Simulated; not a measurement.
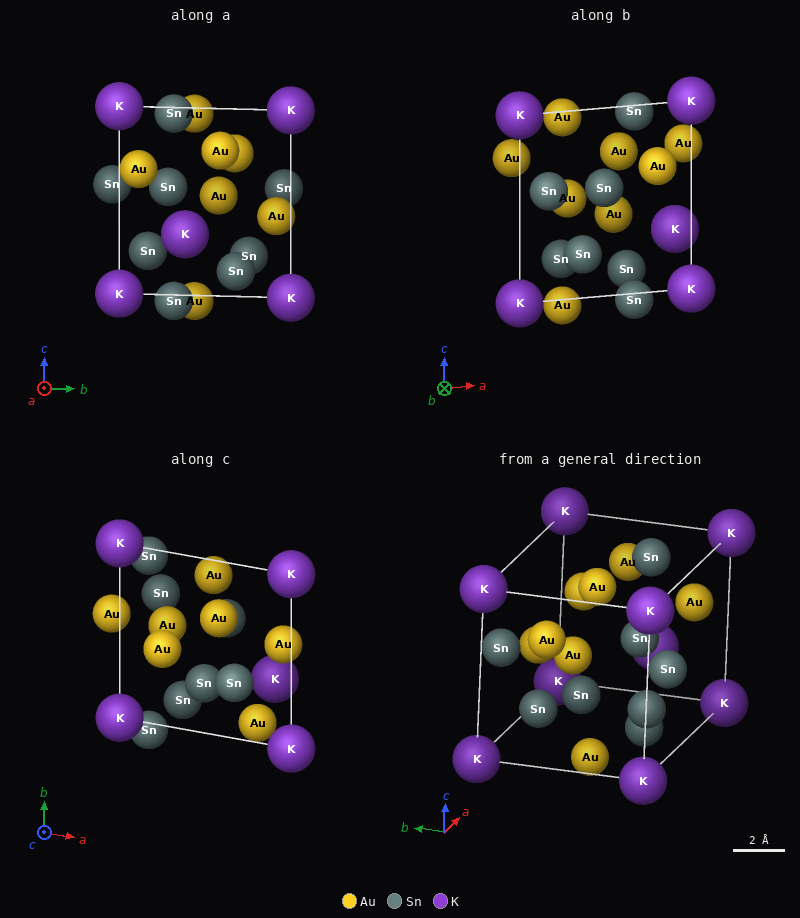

The crystal in a spheres-only representation, seen along the a axis, along the b axis, along the c axis and from a general direction. The simulation cell is drawn as a box.

Size of the cell: a = 6.970 Å, b = 6.944 Å, c = 7.490 Å, α = 92.30°, β = 84.75°, γ = 100.36°.

Question: What composition does the cell have?

Answer: KSn₃Au₃. The cell holds 2 K, 6 Sn, 6 Au, counting shared atoms by their share.

Question: Can this be described as an ordered crystal structure?

Answer: No. The atoms show no order inside the cell (space group P1); it is a periodic model of a disordered solid.

What is drawn is a made-up disordered cell; it hasn't been relaxed. It went into a calculation with the program.

At this level of theory the cell isn't at rest (force components up to 1.7 eV/Å), so its distances can differ from those at equilibrium, the more so the softer the solid.

Timing: the run behind this (14 atoms in its input) took 1.8 min of wall time on 2 threads (processor not recorded). Launch command: `dft run input.yaml --threads 2 --pin off --max-ram 2560MiB --backend cpu --events-out ev --progress --plain --runs-dir out`. The program was a development build.
